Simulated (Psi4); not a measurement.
**AlCNClOF (SMILES O=C=[N][Al]([F])[Cl]) at r2SCAN/cc-pVDZ**

What is the vertical singlet–triplet gap of AlCNClOF at r2SCAN/cc-pVDZ? 

Program for the calculation: Psi4 1.11.

2 further runs of the same task are left out: 2 set aside as unsound or not needed. Runs told in other sessions of the task aren't counted.

### 1 The structure to begin with

AlCNClOF: 6 atoms, total charge 0, spin state singlet. As SMILES, `O=C=[N][Al]([F])[Cl]`. The coordinates come from a PBE0-D4/def2-TZVP relaxation. This is one conformer, not always the lowest.

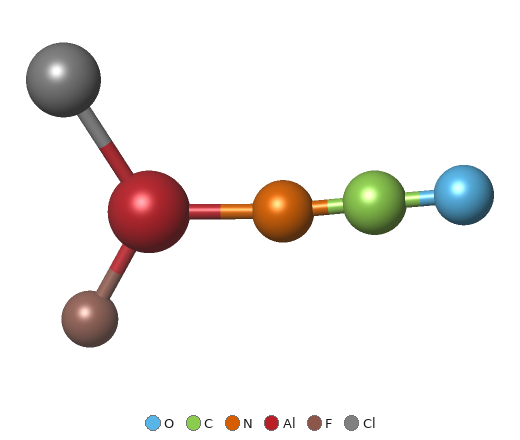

The structure, seen from a chosen angle (oxygen blue, carbon green, nitrogen orange, aluminium red, fluorine brown, chlorine grey).

### 2 A single-point energy at r2SCAN/cc-pVDZ

calclfno.in

```
memory 2200 mb

molecule {
  0 1
  O     -1.726000    -0.301300     2.353900
  C     -1.034500    -0.244700     1.421600
  N     -0.321400    -0.196300     0.461800
  Al     0.694800     0.033100    -0.933400
  F      1.379200    -1.268200    -1.642400
  Cl     1.050000     1.913400    -1.707800
  symmetry c1
}

set basis cc-pVDZ
set puream true
set e_convergence 1e-09
set d_convergence 1e-08
set scf_type pk
set dft_radial_points 99
set dft_spherical_points 590

E, wfn = energy("r2scan", return_wfn=True)
oeprop(wfn, "DIPOLE", "MAYER_INDICES", "MULLIKEN_CHARGES", title="R2SCAN")
print_variables()
```

The run is started by

```bash
$ psi4 -i calclfno.in -o calclfno.out -n 1
```

calclfno.out:

```text
[...]
  Running in c1 symmetry.
[...]
  Nuclear repulsion =  298.716656571062970
[...]
  Multiplicity = 1
[...]
  Nalpha       = 30
  Nbeta        = 30
[...]
    Number of basis functions: 92
[...]
   @RKS iter   1:  -970.26736707711882   -2.69709e-01   9.76425e-03 DIIS/ADIIS
[...]
   @RKS iter  12:  -970.59170911221122   -7.31006e-11   8.49713e-09 DIIS
[...]
    Orbital Energies [Eh]
    ---------------------
    Doubly Occupied:
       1A   -101.216769     2A    -55.869055     3A    -24.493040
       4A    -19.027873     5A    -14.199437     6A    -10.197142
       7A     -9.382227     8A     -7.123924     9A     -7.119529
      10A     -7.118601    11A     -4.162398    12A     -2.703509
      13A     -2.698997    14A     -2.698011    15A     -1.133212
      16A     -1.087771    17A     -0.910383    18A     -0.799308
      19A     -0.547458    20A     -0.475574    21A     -0.443183
      22A     -0.442586    23A     -0.432628    24A     -0.397166
      25A     -0.388493    26A     -0.373712    27A     -0.331861
      28A     -0.325605    29A     -0.297910    30A     -0.290819
[...]
  @RKS Final Energy:  -970.59170911221122
   => Energetics <=
    Nuclear Repulsion Energy =            298.7166565710629698
    One-Electron Energy =               -1935.1333619284037013
    Two-Electron Energy =                 744.1161800188797315
    DFT Exchange-Correlation Energy =     -78.2911837737502054
    Empirical Dispersion Energy =           0.0000000000000000
    VV10 Nonlocal Energy =                  0.0000000000000000
    Total Energy =                       -970.5917091122112197
[...]
 Multipole Moments:
 ------------------------------------------------------------------------------------
     Multipole            Electronic (a.u.)      Nuclear  (a.u.)        Total (a.u.)
 ------------------------------------------------------------------------------------
 L = 1.  Multiply by 2.5417464519 to convert [e a0] to [Debye]
 Dipole X            :          2.1115421           -2.0728114            0.0387307
 Dipole Y            :         -0.0209526            0.1651548            0.1442022
 Dipole Z            :         -2.8177781            2.7443706           -0.0734076
 Magnitude           :                                                    0.1663822
[...]
  Mulliken Charges: (a.u.)
   Center  Symbol    Alpha    Beta     Spin     Total
       1     O     4.07541  4.07541  0.00000 -0.15082
       2     C     2.87467  2.87467  0.00000  0.25066
       3     N     3.67566  3.67566  0.00000 -0.35131
       4    AL     6.09781  6.09781  0.00000  0.80439
       5     F     4.68806  4.68806  0.00000 -0.37611
       6    CL     8.58840  8.58840  0.00000 -0.17680
   Total alpha = 30.00000, Total beta = 30.00000, Total charge =  0.00000
  Mayer Bond Indices:
[...]
```

It took 32 s on 1 thread of AMD EPYC 9R45 (Zen 5), shared host; peak memory 1.3 GiB.

### 3 The triplet: energy and forces at U-r2SCAN/cc-pVDZ

job.py

```python
import psi4

psi4.set_memory('2200 MB')
psi4.set_num_threads(1)
psi4.core.set_output_file('psi4.out', False)

m = psi4.geometry("""
0 3
O     -1.726000    -0.301300     2.353900
C     -1.034500    -0.244700     1.421600
N     -0.321400    -0.196300     0.461800
Al     0.694800     0.033100    -0.933400
F      1.379200    -1.268200    -1.642400
Cl     1.050000     1.913400    -1.707800
symmetry c1
no_reorient
no_com
""")

psi4.set_options({
    'reference': 'uks',
    'puream': True,
    'e_convergence': 1e-09,
    'd_convergence': 1e-08,
    'scf_type': 'pk',
    'dft_radial_points': 99,
    'dft_spherical_points': 590,
    'maxiter': 100,
})

e, wfn = psi4.gradient('r2scan/cc-pVDZ', return_wfn=True)
print('gradient / Eh bohr^-1')
print(e.np.round(6))
print(f'energy = {wfn.energy():.10f} Eh')
```

The run is started by

```bash
$ python job.py
```

psi4.out (excerpt; [...] marks lines left out):

```text
[...]
  Running in c1 symmetry.
[...]
  Nuclear repulsion =  298.716656571062970
[...]
  Multiplicity = 3
[...]
  Nalpha       = 31
  Nbeta        = 29
[...]
    Number of basis functions: 92
[...]
   @UKS iter   1:  -969.78383451888533    2.13824e-01   1.08104e-02 ADIIS/DIIS
[...]
   @UKS iter  25:  -970.36780485660711   -1.36424e-12   5.53239e-09 DIIS
[...]
   @S^2 Observed:                2.006428249E+00
[...]
  @UKS Final Energy:  -970.36780485660711
   => Energetics <=
    Nuclear Repulsion Energy =            298.7166565710629698
    One-Electron Energy =               -1934.6885538462504428
    Two-Electron Energy =                 743.8589235392992123
    DFT Exchange-Correlation Energy =     -78.2548311207188334
    Empirical Dispersion Energy =           0.0000000000000000
    VV10 Nonlocal Energy =                  0.0000000000000000
    Total Energy =                       -970.3678048566071084
  UHF NO Occupations:
  HONO-2 :   29  A 1.9986005
  HONO-1 :   30  A 1.0000000
[...]
 Multipole Moments:
 ------------------------------------------------------------------------------------
     Multipole            Electronic (a.u.)      Nuclear  (a.u.)        Total (a.u.)
 ------------------------------------------------------------------------------------
 L = 1.  Multiply by 2.5417464519 to convert [e a0] to [Debye]
 Dipole X            :        -32.8453095           32.1827918           -0.6625177
 Dipole Y            :        -30.6880154           30.7866621            0.0986467
 Dipole Z            :         48.7820707          -47.9140059            0.8680648
 Magnitude           :                                                    1.0964476
[...]
  -Total Gradient:
     Atom            X                  Y                   Z
    ------   -----------------  -----------------  -----------------
       1        0.057883217656     0.004716548604    -0.078097744713
       2       -0.003549927939     0.000196434797     0.004758033578
       3       -0.026102094721    -0.000816719921     0.035050398228
       4       -0.009885919507    -0.013441877492     0.015115949193
       5       -0.015608459174     0.032799930648     0.015730115750
       6       -0.002313829139    -0.022817888321     0.006777227684
[...]
```

On the terminal:

```text
gradient / Eh bohr^-1
[[ 0.057883  0.004717 -0.078098]
 [-0.00355   0.000196  0.004758]
 [-0.026102 -0.000817  0.03505 ]
 [-0.009886 -0.013442  0.015116]
 [-0.015608  0.0328    0.01573 ]
 [-0.002314 -0.022818  0.006777]]
energy = -970.3678048566 Eh
```

It took 1.9 min on 1 thread of AMD EPYC 9R45 (Zen 5), shared host; peak memory 1.3 GiB.

### 4 Outcome

Level: r2SCAN/cc-pVDZ.

| quantity | value |
| --- | --- |
| singlet: total energy | -970.59171 Eh |
| singlet: dipole moment | 0.42 D |
| singlet: HOMO energy | -7.91 eV |
| singlet: LUMO energy | -1.48 eV |
| singlet: HOMO–LUMO gap | 6.43 eV |
| triplet: total energy | -970.36780 Eh |
| triplet: dipole moment | 2.79 D |
| triplet: HOMO energy (highest over α and β) | -2.71 eV |
| triplet: ⟨S²⟩ | 2.006 |
| triplet: largest force on an atom | 5.005 eV/Å |
| vertical energy of the triplet above the singlet | 6.093 eV |

What this shows: At this shape the triplet lies 6.09 eV (588 kJ/mol) above the singlet. Mulliken charges (singlet) run from -0.38 on F5 to +0.80 on Al4; they depend strongly on the basis. With no_com the log's rotational constants are taken about the origin, not the centre of mass, so they aren't the molecule's.
